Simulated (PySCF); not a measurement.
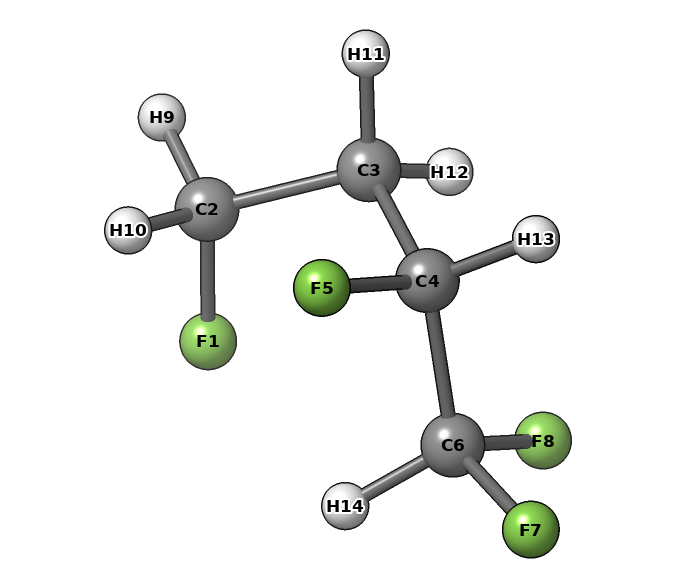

The computed structure is the end point of a GFN2-xTB optimisation. No frequency run is at hand to confirm it as a minimum. Level of theory: B3LYP/pcJ-1 indirect spin-spin coupling, non-relativistic, gas phase (PySCF 2.14.0). Isotopes: 13C, 19F, 1H.

Give the spin–spin coupling constants of these pairs, with the number of bonds between them: C6/F8, F1/C3, C4/F7, F5/F7.

| pair | bonds apart | J (Hz) |
| --- | --- | --- |
| C6, F8 | 1 | −300.8 |
| F1, C3 | 2 | 18.2 |
| C4, F7 | 2 | 23.8 |
| F5, F7 | 3 | −15.8 |

Density functionals are unreliable for couplings to fluorine, so those rows may be far off.

Timing: the B3LYP/pcJ-1 indirect spin-spin coupling run behind this (14 atoms in its input) took 2.4 min of wall time on one thread of Arm Neoverse N1, with a peak memory of 1 GiB. The host was shared with other jobs.
